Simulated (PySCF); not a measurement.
**Run report: C$_{4}$H$_{6}$Cl$_{4}$N$_{2}$Zr, geometry relaxation (part 2 of 2)**

The same run, continued: C$_{4}$H$_{6}$Cl$_{4}$N$_{2}$Zr (cis-Zr(NCMe)2Cl4), SMILES CC#[N]->[Zr]([Cl])([Cl])([Cl])([Cl])<-[N]#CC; PBE0-D3(BJ)/def2-SVP geometry optimisation, gas phase (PySCF 2.14.0). The run did not end well. It belongs to a series of runs on one base structure; here: cis, NCMe.

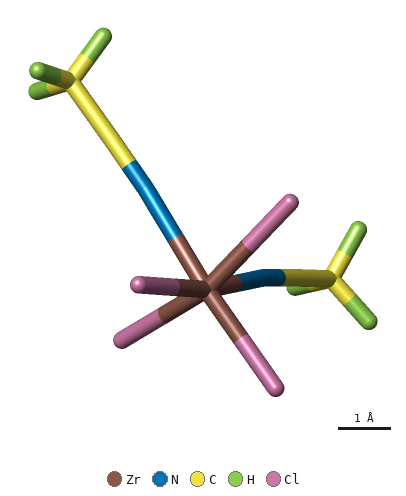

**Figure 1.** The geometry at step 23 of the log (stick view, seen at a tilt).

Trajectory as extended XYZ, continued
```
17
Properties=species:S:1:pos:R:3:forces:R:3 step=17 energy=-58560.06621
Zr   -1.4862    0.1937   -1.5101   -0.0352  -0.0085  -0.0262
N    -1.3778    0.0077    0.8559    0.0551  -0.0186  -0.0037
C    -1.4528   -0.0620    2.0029   -0.0472   0.0150  -0.0015
C    -1.5742   -0.1387    3.4412    0.0458  -0.0188  -0.0001
H    -2.6384   -0.1427    3.7176   -0.0009   0.0059  -0.0019
H    -1.0809    0.7281    3.9035   -0.0253   0.0094   0.0028
H    -1.1025   -1.0611    3.8085   -0.0168  -0.0130  -0.0018
Cl   -1.2013    0.3620   -3.8474   -0.0139   0.0196   0.0006
N     0.8769    0.0116   -1.3721   -0.0007  -0.0158   0.0547
C     2.0260   -0.0460   -1.4179   -0.0012   0.0116  -0.0445
C     3.4678   -0.1069   -1.5001   -0.0011  -0.0183   0.0413
H     3.7734   -0.1004   -2.5563   -0.0010   0.0052  -0.0005
H     3.8320   -1.0285   -1.0247   -0.0015  -0.0133  -0.0170
H     3.9069    0.7614   -0.9886    0.0024   0.0094  -0.0250
Cl   -3.8259    0.3607   -1.2412   -0.0006   0.0193  -0.0139
Cl   -0.9040    2.4548   -0.9213    0.0259  -0.0078   0.0232
Cl   -1.2676   -2.1942   -1.2898    0.0163   0.0186   0.0135
17
Properties=species:S:1:pos:R:3:forces:R:3 step=18 energy=-58560.06626
Zr   -1.4847    0.1935   -1.5085   -0.0346  -0.0081  -0.0258
N    -1.3771    0.0069    0.8575    0.0544  -0.0184  -0.0031
C    -1.4540   -0.0623    2.0043   -0.0465   0.0149  -0.0018
C    -1.5776   -0.1385    3.4425    0.0460  -0.0190   0.0000
H    -2.6423   -0.1421    3.7172   -0.0008   0.0060  -0.0018
H    -1.0847    0.7283    3.9053   -0.0256   0.0096   0.0026
H    -1.1068   -1.0609    3.8109   -0.0170  -0.0130  -0.0019
Cl   -1.1999    0.3625   -3.8458   -0.0139   0.0195   0.0003
N     0.8783    0.0109   -1.3713   -0.0001  -0.0157   0.0541
C     2.0274   -0.0464   -1.4190   -0.0017   0.0116  -0.0442
C     3.4691   -0.1067   -1.5036   -0.0010  -0.0185   0.0419
H     3.7730   -0.0997   -2.5603   -0.0010   0.0053  -0.0005
H     3.8344   -1.0284   -1.0291   -0.0016  -0.0133  -0.0172
H     3.9088    0.7615   -0.9924    0.0023   0.0096  -0.0253
Cl   -3.8244    0.3611   -1.2397   -0.0008   0.0192  -0.0139
Cl   -0.9017    2.4542   -0.9189    0.0257  -0.0078   0.0231
Cl   -1.2665   -2.1945   -1.2887    0.0161   0.0179   0.0134
17
Properties=species:S:1:pos:R:3:forces:R:3 step=19 energy=-58560.06628
Zr   -1.4840    0.1934   -1.5077   -0.0342  -0.0079  -0.0255
N    -1.3767    0.0066    0.8582    0.0540  -0.0182  -0.0030
C    -1.4545   -0.0625    2.0050   -0.0462   0.0149  -0.0018
C    -1.5793   -0.1384    3.4431    0.0462  -0.0191   0.0002
H    -2.6442   -0.1418    3.7170   -0.0008   0.0061  -0.0018
H    -1.0866    0.7283    3.9061   -0.0257   0.0097   0.0025
H    -1.1090   -1.0608    3.8120   -0.0170  -0.0131  -0.0020
Cl   -1.1992    0.3627   -3.8450   -0.0139   0.0194   0.0001
N     0.8791    0.0106   -1.3709   -0.0001  -0.0156   0.0538
C     2.0281   -0.0465   -1.4195   -0.0015   0.0116  -0.0440
C     3.4698   -0.1066   -1.5053   -0.0010  -0.0186   0.0422
H     3.7729   -0.0994   -2.5623   -0.0010   0.0054  -0.0005
H     3.8356   -1.0283   -1.0312   -0.0016  -0.0133  -0.0173
H     3.9097    0.7616   -0.9943    0.0023   0.0097  -0.0254
Cl   -3.8236    0.3613   -1.2390   -0.0010   0.0191  -0.0139
Cl   -0.9006    2.4538   -0.9178    0.0256  -0.0079   0.0230
Cl   -1.2659   -2.1946   -1.2882    0.0160   0.0176   0.0134
17
Properties=species:S:1:pos:R:3:forces:R:3 step=20 energy=-58560.06629
Zr   -1.4836    0.1933   -1.5074   -0.0342  -0.0078  -0.0256
N    -1.3765    0.0064    0.8586    0.0537  -0.0181  -0.0033
C    -1.4548   -0.0626    2.0054   -0.0460   0.0149  -0.0012
C    -1.5801   -0.1384    3.4434    0.0462  -0.0191   0.0000
H    -2.6451   -0.1416    3.7169   -0.0006   0.0061  -0.0018
H    -1.0875    0.7284    3.9066   -0.0258   0.0097   0.0025
H    -1.1100   -1.0608    3.8126   -0.0171  -0.0130  -0.0020
Cl   -1.1989    0.3629   -3.8447   -0.0139   0.0194   0.0002
N     0.8794    0.0104   -1.3707   -0.0004  -0.0156   0.0535
C     2.0285   -0.0466   -1.4198   -0.0010   0.0116  -0.0439
C     3.4701   -0.1066   -1.5061   -0.0011  -0.0186   0.0423
H     3.7727   -0.0992   -2.5632   -0.0011   0.0054  -0.0004
H     3.8362   -1.0283   -1.0322   -0.0017  -0.0133  -0.0174
H     3.9101    0.7616   -0.9951    0.0023   0.0097  -0.0255
Cl   -3.8233    0.3614   -1.2387   -0.0009   0.0191  -0.0139
Cl   -0.9001    2.4537   -0.9172    0.0255  -0.0077   0.0229
Cl   -1.2657   -2.1947   -1.2879    0.0160   0.0174   0.0133
17
Properties=species:S:1:pos:R:3:forces:R:3 step=21 energy=-58560.06630
Zr   -1.4835    0.1933   -1.5072   -0.0342  -0.0078  -0.0255
N    -1.3765    0.0063    0.8588    0.0537  -0.0181  -0.0029
C    -1.4549   -0.0626    2.0055   -0.0460   0.0149  -0.0018
C    -1.5805   -0.1383    3.4436    0.0463  -0.0192   0.0002
H    -2.6456   -0.1415    3.7168   -0.0007   0.0061  -0.0017
H    -1.0879    0.7284    3.9068   -0.0258   0.0098   0.0025
H    -1.1105   -1.0608    3.8128   -0.0171  -0.0131  -0.0020
Cl   -1.1988    0.3629   -3.8445   -0.0139   0.0194   0.0001
N     0.8796    0.0104   -1.3706   -0.0001  -0.0156   0.0536
C     2.0286   -0.0467   -1.4199   -0.0014   0.0116  -0.0439
C     3.4703   -0.1066   -1.5065   -0.0010  -0.0186   0.0424
H     3.7727   -0.0992   -2.5636   -0.0011   0.0054  -0.0004
H     3.8364   -1.0283   -1.0327   -0.0017  -0.0133  -0.0174
H     3.9103    0.7616   -0.9956    0.0023   0.0098  -0.0255
Cl   -3.8231    0.3615   -1.2385   -0.0009   0.0191  -0.0139
Cl   -0.8998    2.4536   -0.9170    0.0255  -0.0078   0.0229
Cl   -1.2655   -2.1947   -1.2878    0.0159   0.0173   0.0133
17
Properties=species:S:1:pos:R:3:forces:R:3 step=22 energy=-58560.06630
Zr   -1.4834    0.1933   -1.5071   -0.0341  -0.0077  -0.0255
N    -1.3764    0.0063    0.8589    0.0536  -0.0181  -0.0028
C    -1.4550   -0.0626    2.0056   -0.0459   0.0149  -0.0020
C    -1.5807   -0.1383    3.4436    0.0463  -0.0192   0.0003
H    -2.6458   -0.1415    3.7168   -0.0007   0.0061  -0.0017
H    -1.0881    0.7284    3.9069   -0.0258   0.0098   0.0025
H    -1.1107   -1.0608    3.8130   -0.0171  -0.0131  -0.0020
Cl   -1.1987    0.3629   -3.8444   -0.0139   0.0193   0.0001
N     0.8797    0.0103   -1.3706   -0.0001  -0.0156   0.0535
C     2.0287   -0.0467   -1.4200   -0.0012   0.0116  -0.0439
C     3.4703   -0.1065   -1.5068   -0.0011  -0.0186   0.0424
H     3.7727   -0.0991   -2.5639   -0.0011   0.0054  -0.0004
H     3.8366   -1.0283   -1.0330   -0.0017  -0.0133  -0.0174
H     3.9104    0.7616   -0.9958    0.0023   0.0098  -0.0255
Cl   -3.8230    0.3615   -1.2384   -0.0009   0.0191  -0.0139
Cl   -0.8997    2.4536   -0.9168    0.0255  -0.0077   0.0229
Cl   -1.2655   -2.1947   -1.2877    0.0159   0.0173   0.0133
17
Properties=species:S:1:pos:R:3:forces:R:3 step=23 energy=-58560.06630
Zr   -1.4833    0.1933   -1.5071   -0.0341  -0.0077  -0.0255
N    -1.3764    0.0063    0.8589    0.0537  -0.0181  -0.0029
C    -1.4550   -0.0626    2.0057   -0.0460   0.0149  -0.0017
C    -1.5808   -0.1383    3.4437    0.0463  -0.0192   0.0002
H    -2.6459   -0.1415    3.7168   -0.0007   0.0061  -0.0017
H    -1.0883    0.7284    3.9069   -0.0258   0.0098   0.0025
H    -1.1109   -1.0608    3.8130   -0.0171  -0.0131  -0.0020
Cl   -1.1987    0.3630   -3.8443   -0.0139   0.0193   0.0001
N     0.8798    0.0103   -1.3706    0.0000  -0.0156   0.0535
C     2.0288   -0.0467   -1.4200   -0.0014   0.0116  -0.0439
C     3.4704   -0.1065   -1.5069   -0.0010  -0.0187   0.0424
H     3.7727   -0.0991   -2.5640   -0.0011   0.0054  -0.0004
H     3.8367   -1.0283   -1.0331   -0.0017  -0.0133  -0.0174
H     3.9105    0.7616   -0.9959    0.0023   0.0098  -0.0255
Cl   -3.8230    0.3615   -1.2384   -0.0009   0.0191  -0.0139
Cl   -0.8996    2.4536   -0.9168    0.0255  -0.0077   0.0229
Cl   -1.2654   -2.1947   -1.2877    0.0159   0.0173   0.0133
17
Properties=species:S:1:pos:R:3:forces:R:3 step=24 energy=-58560.06630
Zr   -1.4833    0.1933   -1.5070   -0.0341  -0.0077  -0.0255
N    -1.3764    0.0063    0.8589    0.0537  -0.0181  -0.0030
C    -1.4551   -0.0626    2.0057   -0.0459   0.0149  -0.0015
C    -1.5809   -0.1383    3.4437    0.0463  -0.0192   0.0001
H    -2.6460   -0.1414    3.7168   -0.0006   0.0061  -0.0017
H    -1.0884    0.7284    3.9070   -0.0258   0.0098   0.0025
H    -1.1110   -1.0608    3.8131   -0.0171  -0.0131  -0.0020
Cl   -1.1986    0.3630   -3.8443   -0.0139   0.0193   0.0001
N     0.8798    0.0103   -1.3705   -0.0001  -0.0156   0.0535
C     2.0288   -0.0467   -1.4200   -0.0012   0.0116  -0.0439
C     3.4704   -0.1065   -1.5070   -0.0010  -0.0187   0.0424
H     3.7727   -0.0991   -2.5641   -0.0011   0.0054  -0.0004
H     3.8367   -1.0283   -1.0332   -0.0017  -0.0133  -0.0174
H     3.9105    0.7616   -0.9960    0.0023   0.0098  -0.0255
Cl   -3.8229    0.3615   -1.2384   -0.0009   0.0191  -0.0139
Cl   -0.8995    2.4535   -0.9167    0.0255  -0.0077   0.0229
Cl   -1.2654   -2.1947   -1.2877    0.0159   0.0172   0.0133
17
Properties=species:S:1:pos:R:3:forces:R:3 step=26 energy=-58560.06631
Zr   -1.4832    0.1933   -1.5069   -0.0341  -0.0077  -0.0255
N    -1.3763    0.0062    0.8590    0.0536  -0.0181  -0.0027
C    -1.4551   -0.0627    2.0058   -0.0459   0.0149  -0.0020
C    -1.5811   -0.1383    3.4438    0.0463  -0.0192   0.0002
H    -2.6463   -0.1414    3.7167   -0.0007   0.0061  -0.0017
H    -1.0886    0.7284    3.9071   -0.0258   0.0098   0.0025
H    -1.1113   -1.0608    3.8133   -0.0171  -0.0131  -0.0020
Cl   -1.1985    0.3630   -3.8442   -0.0139   0.0193   0.0001
N     0.8799    0.0102   -1.3705    0.0003  -0.0156   0.0534
C     2.0289   -0.0467   -1.4201   -0.0018   0.0117  -0.0438
C     3.4705   -0.1065   -1.5072   -0.0009  -0.0187   0.0425
H     3.7726   -0.0990   -2.5644   -0.0010   0.0054  -0.0005
H     3.8369   -1.0283   -1.0335   -0.0017  -0.0133  -0.0174
H     3.9107    0.7616   -0.9963    0.0023   0.0098  -0.0255
Cl   -3.8228    0.3616   -1.2383   -0.0009   0.0191  -0.0139
Cl   -0.8994    2.4535   -0.9165    0.0254  -0.0078   0.0229
Cl   -1.2653   -2.1947   -1.2876    0.0159   0.0172   0.0133
17
Properties=species:S:1:pos:R:3:forces:R:3 step=27 energy=-58560.06631
Zr   -1.4831    0.1933   -1.5069   -0.0341  -0.0077  -0.0255
N    -1.3763    0.0062    0.8591    0.0536  -0.0181  -0.0029
C    -1.4552   -0.0627    2.0058   -0.0459   0.0149  -0.0017
C    -1.5812   -0.1383    3.4438    0.0463  -0.0192   0.0002
H    -2.6464   -0.1414    3.7167   -0.0007   0.0061  -0.0017
H    -1.0888    0.7284    3.9071   -0.0258   0.0098   0.0025
H    -1.1114   -1.0608    3.8133   -0.0171  -0.0131  -0.0020
Cl   -1.1985    0.3630   -3.8441   -0.0139   0.0193   0.0001
N     0.8799    0.0102   -1.3705    0.0000  -0.0156   0.0534
C     2.0290   -0.0467   -1.4201   -0.0014   0.0117  -0.0438
C     3.4705   -0.1065   -1.5073   -0.0009  -0.0187   0.0425
H     3.7726   -0.0990   -2.5645   -0.0011   0.0054  -0.0004
H     3.8370   -1.0283   -1.0337   -0.0017  -0.0133  -0.0174
H     3.9107    0.7616   -0.9964    0.0023   0.0098  -0.0255
Cl   -3.8228    0.3616   -1.2382   -0.0009   0.0191  -0.0139
Cl   -0.8993    2.4535   -0.9165    0.0254  -0.0077   0.0229
Cl   -1.2653   -2.1947   -1.2876    0.0159   0.0172   0.0133
17
Properties=species:S:1:pos:R:3:forces:R:3 step=28 energy=-58560.06631
Zr   -1.4831    0.1933   -1.5068   -0.0341  -0.0077  -0.0255
N    -1.3763    0.0062    0.8591    0.0535  -0.0181  -0.0029
C    -1.4552   -0.0627    2.0059   -0.0458   0.0149  -0.0018
C    -1.5814   -0.1383    3.4439    0.0463  -0.0192   0.0003
H    -2.6465   -0.1414    3.7167   -0.0007   0.0061  -0.0017
H    -1.0889    0.7284    3.9072   -0.0258   0.0099   0.0025
H    -1.1115   -1.0608    3.8134   -0.0171  -0.0131  -0.0020
Cl   -1.1985    0.3630   -3.8441   -0.0139   0.0193   0.0001
N     0.8800    0.0102   -1.3704    0.0000  -0.0156   0.0534
C     2.0290   -0.0467   -1.4202   -0.0014   0.0117  -0.0438
C     3.4706   -0.1065   -1.5074   -0.0009  -0.0187   0.0425
H     3.7726   -0.0990   -2.5646   -0.0011   0.0054  -0.0005
H     3.8370   -1.0283   -1.0338   -0.0017  -0.0133  -0.0174
H     3.9108    0.7616   -0.9965    0.0023   0.0098  -0.0255
Cl   -3.8227    0.3616   -1.2382   -0.0009   0.0191  -0.0139
Cl   -0.8992    2.4535   -0.9164    0.0254  -0.0077   0.0229
Cl   -1.2653   -2.1947   -1.2875    0.0159   0.0172   0.0133
17
Properties=species:S:1:pos:R:3:forces:R:3 step=29 energy=-58560.06631
Zr   -1.4831    0.1932   -1.5068   -0.0341  -0.0077  -0.0255
N    -1.3763    0.0062    0.8592    0.0535  -0.0181  -0.0026
C    -1.4552   -0.0627    2.0059   -0.0458   0.0149  -0.0024
C    -1.5815   -0.1383    3.4439    0.0463  -0.0192   0.0005
H    -2.6466   -0.1414    3.7167   -0.0008   0.0061  -0.0017
H    -1.0890    0.7284    3.9072   -0.0258   0.0099   0.0025
H    -1.1117   -1.0607    3.8135   -0.0171  -0.0132  -0.0020
Cl   -1.1984    0.3631   -3.8440   -0.0139   0.0193   0.0002
N     0.8800    0.0102   -1.3704    0.0002  -0.0156   0.0534
C     2.0290   -0.0468   -1.4202   -0.0017   0.0117  -0.0438
C     3.4706   -0.1065   -1.5075   -0.0008  -0.0187   0.0425
H     3.7726   -0.0990   -2.5647   -0.0010   0.0054  -0.0005
H     3.8371   -1.0283   -1.0339   -0.0017  -0.0133  -0.0174
H     3.9108    0.7616   -0.9967    0.0023   0.0099  -0.0255
Cl   -3.8227    0.3616   -1.2381   -0.0008   0.0191  -0.0139
Cl   -0.8992    2.4534   -0.9163    0.0254  -0.0078   0.0229
Cl   -1.2652   -2.1948   -1.2875    0.0159   0.0172   0.0133
17
Properties=species:S:1:pos:R:3:forces:R:3 step=30 energy=-58560.06631
Zr   -1.4830    0.1932   -1.5067   -0.0340  -0.0076  -0.0254
N    -1.3762    0.0061    0.8592    0.0535  -0.0181  -0.0029
C    -1.4553   -0.0627    2.0060   -0.0458   0.0149  -0.0017
C    -1.5816   -0.1383    3.4440    0.0464  -0.0192   0.0002
H    -2.6467   -0.1413    3.7167   -0.0007   0.0061  -0.0017
H    -1.0891    0.7284    3.9073   -0.0259   0.0098   0.0024
H    -1.1118   -1.0607    3.8136   -0.0172  -0.0131  -0.0020
Cl   -1.1984    0.3631   -3.8440   -0.0139   0.0193   0.0001
N     0.8801    0.0102   -1.3704    0.0000  -0.0155   0.0534
C     2.0291   -0.0468   -1.4202   -0.0014   0.0117  -0.0438
C     3.4707   -0.1065   -1.5076   -0.0009  -0.0187   0.0426
H     3.7726   -0.0990   -2.5648   -0.0011   0.0054  -0.0004
H     3.8372   -1.0283   -1.0341   -0.0017  -0.0133  -0.0174
H     3.9109    0.7616   -0.9968    0.0023   0.0098  -0.0255
Cl   -3.8226    0.3616   -1.2381   -0.0009   0.0191  -0.0139
Cl   -0.8991    2.4534   -0.9163    0.0254  -0.0077   0.0229
Cl   -1.2652   -2.1948   -1.2875    0.0159   0.0171   0.0133
```

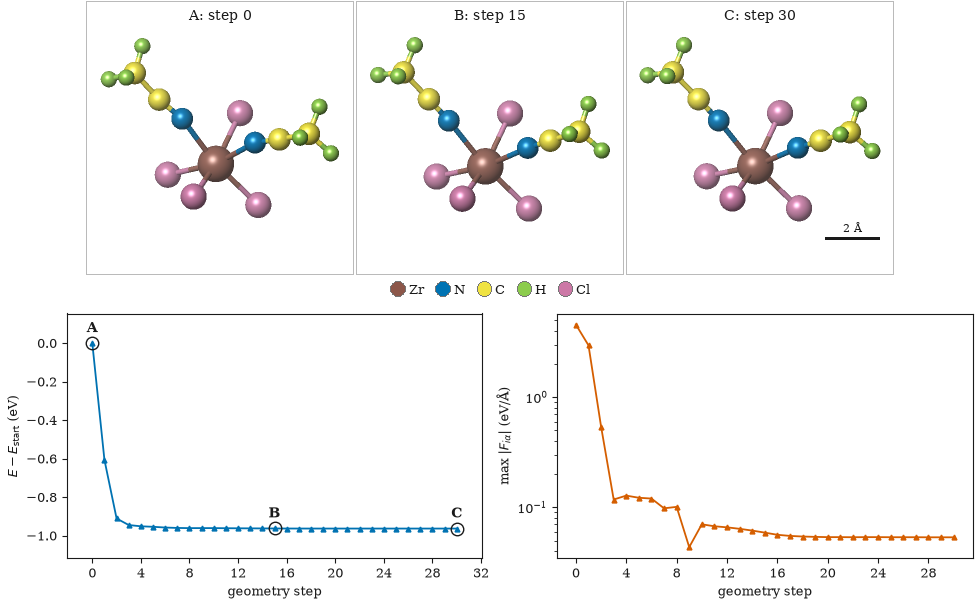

**Figure 2.** Frames of the relaxation (ball-and-stick view, seen at a tilt) above the curves, on which the letters mark them (steps are counted from 0).

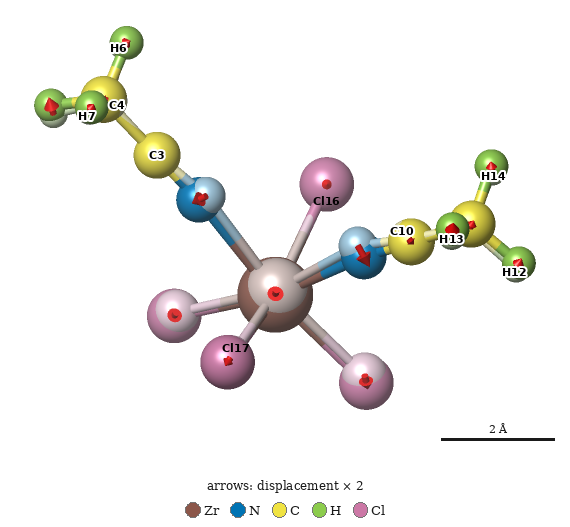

**Figure 3.** Start (faint) and end (solid) with the displacements as red arrows, magnified 2 times (ball-and-stick view, seen at a tilt). The two geometries are laid on each other by the best rigid fit. The relaxation stopped without meeting its thresholds, so the last structure isn't shown to be converged. N9 moves most after the best rigid fit: 0.23 Å. Largest moves by element: N 0.23 Å, Zr 0.20 Å, H 0.18 Å, Cl 0.17 Å, C 0.08 Å. Among the contacts that change: Zr1–Cl17 2.236 → 2.408 Å, Zr1–N9 2.234 → 2.374 Å, Zr1–N2 2.271 → 2.376 Å, C4–H5 1.194 → 1.100 Å. Among the angles that change: Zr1–N9–C10 163.0° → 174.0°, Zr1–N2–C3 163.5° → 173.4°, Cl16–Zr1–Cl17 162.0° → 152.5°. The energy falls by 0.963 eV in 30 geometry steps. Largest force component: 4.6 eV/Å at the start, 0.053 eV/Å at the end. (Atoms are counted from 1 in the order of the input.)

The run was set up as follows.

Input
```
{"job": {"xc": "PBE0", "basis": "def2-SVP", "d3": "d3bj", "grid": 1, "maxiter": 30, "shake": 0.03, "kind": "geom"}, "charge": 0, "multiplicity": 1}
Zr    -1.330970     0.001910    -1.402500
N     -1.201090     0.002920     0.865100
C     -1.459530    -0.028290     1.971860
C     -1.536400    -0.061040     3.388820
H     -2.718250    -0.117840     3.551500
H     -1.223440     0.834300     3.861530
H     -1.142520    -0.967500     3.816710
Cl    -1.121100     0.146860    -3.711470
N      0.888140     0.041590    -1.149590
C      2.019180    -0.006650    -1.351480
C      3.410250    -0.044730    -1.541010
H      3.677390    -0.069290    -2.613350
H      3.758940    -0.892000    -1.109840
H      3.832660     0.867100    -1.111940
Cl    -3.686430     0.085430    -1.176650
Cl    -1.057310     2.421620    -1.043180
Cl    -1.138080    -2.214970    -1.184250
```

The first line tells a small driver script what to run in PySCF; the rest is the geometry in Å.

Command:
```bash
OMP_NUM_THREADS=1 python <driver script> task.json out
```

Outcome

| quantity | value |
| --- | --- |
| outcome | not converged |
| total energy | −2152.042761 hartree |
| dipole moment | 12.07 D |
| point group | Cs |
| hardware | 1 CPU thread, shared host |
| wall time | 33 min |
| peak memory | 1.3 GiB |

Diagnosis

The run did not converge. At least one of its steps failed, so the values that rest on that step are not results.

Hardware: one thread of Arm Neoverse N1. The machine was shared with other jobs.
